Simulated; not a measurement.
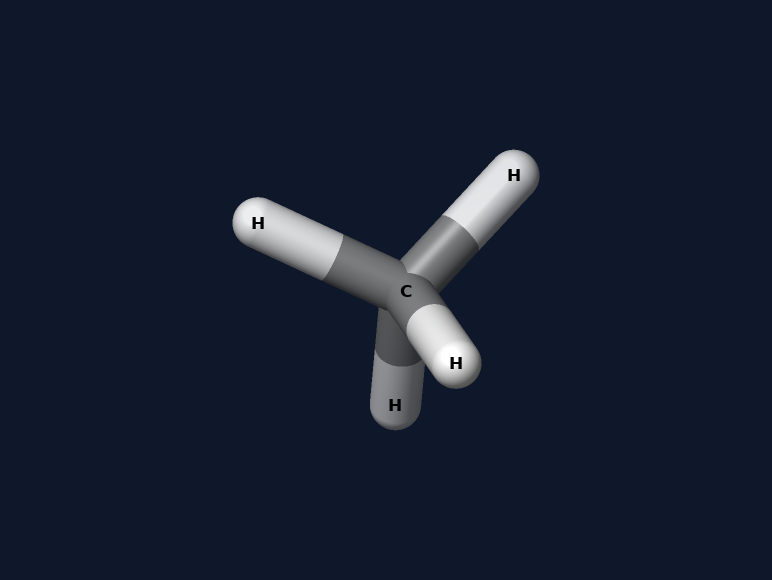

A stick model of a molecule.

What does the picture show?

It has 5 atoms: 1 carbon and 4 hydrogen (CH4). This geometry has Td symmetry. Coordination: 1 C tetrahedral.

The parts below concern this one geometry. Atoms keep their numbers from picture to picture. Computed geometry: PBE0-D4/def2-TZVP optimisation.

### Geometry

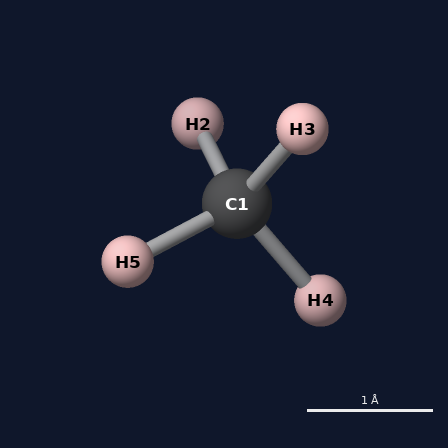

Atoms carry their numbers in the input.

List the bonds and their lengths.

| bond | length (Å) |
| --- | --- |
| C1–H2 | 1.090 |
| C1–H3 | 1.090 |
| C1–H4 | 1.090 |
| C1–H5 | 1.090 |

### Thermal motion

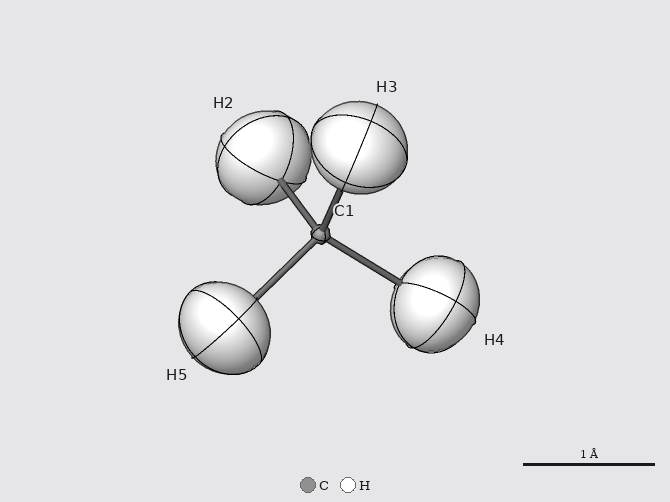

Displacement ellipsoids at the 50 % level, enlarged 3 times, from the internal vibrations of the free molecule (harmonic, no overall translation or rotation; no half-axis is drawn under 0.075 Å). Vibrations computed with RKS PBE0-D4/def2-TZVP. Temperature: 400 K.

> Which atom has the largest mean-square displacement?

H2, H3, H4, H5, with U_eq = 0.0062 Å².

Give the displacement parameters, one line for each set of equivalent atoms.

| atom | U_eq (Å²) | rms amplitudes (Å) |
| --- | --- | --- |
| C1 | 0.00021 | 0.015, 0.015, 0.015 |
| H2, H3, H4, H5 | 0.0062 | 0.071, 0.082, 0.082 |

### Vibrations

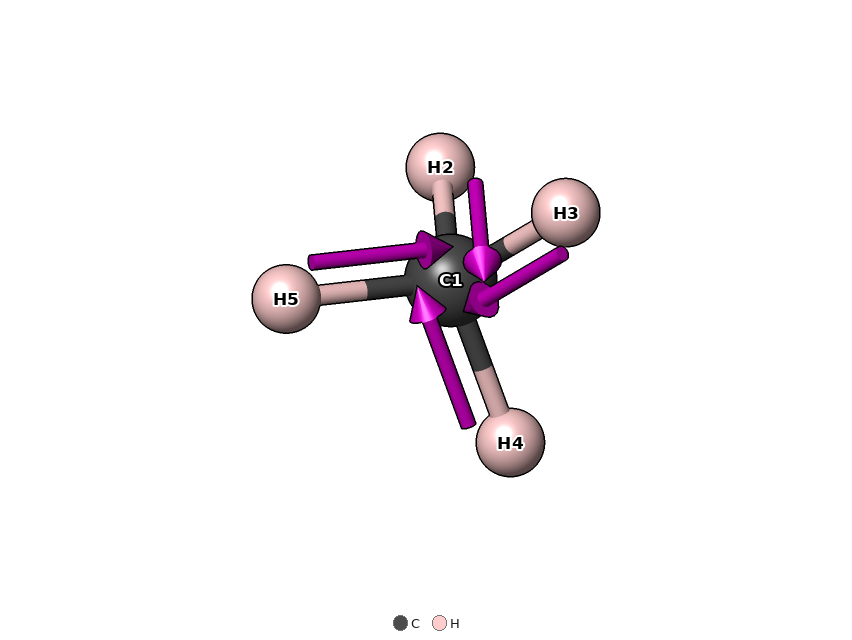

The arrows show one normal mode. Harmonic vibrations computed with RKS PBE0-D4/def2-TZVP at a stationary point of the same level.

> What kind of motion is it?

Mostly in-phase stretching of 4 C–H bonds.

> At what wavenumber does it lie?

3047 cm⁻¹; it is mode 6 of 9 counted from the lowest.

### Charges

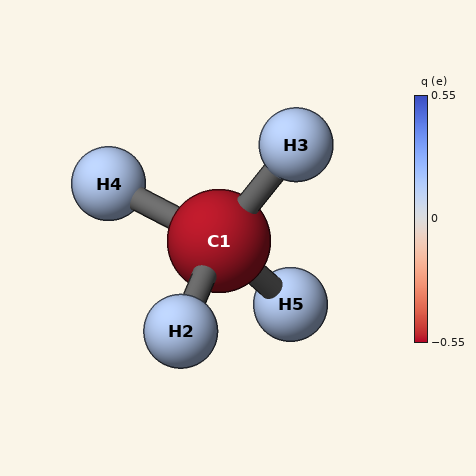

Atoms are coloured by their Mulliken charges. Method: RKS PBE0-D4/def2-TZVP.

List the Mulliken charges.

```
atom  value (e)
  C1      −0.53
  H2       0.13
  H3       0.13
  H4       0.13
  H5       0.13
```

Mulliken values depend strongly on the basis set and can even reverse the polarity of a bond.

Wall time of the runs with 5 atoms in the input: PBE0-D4/def2-TZVP relaxation, 0.45 s; PBE0-D4/def2-TZVP vibrational analysis, 2.2 s. They ran on 8 threads of Arm Neoverse V2. Launch command: `dft run in.yaml --threads 8 --pin off --events-out ev --progress --plain --max-ram 19148MiB`. The times give a sense of scale, and aren't a controlled comparison. The hosts were shared, so the times are rough. The program was a development build.
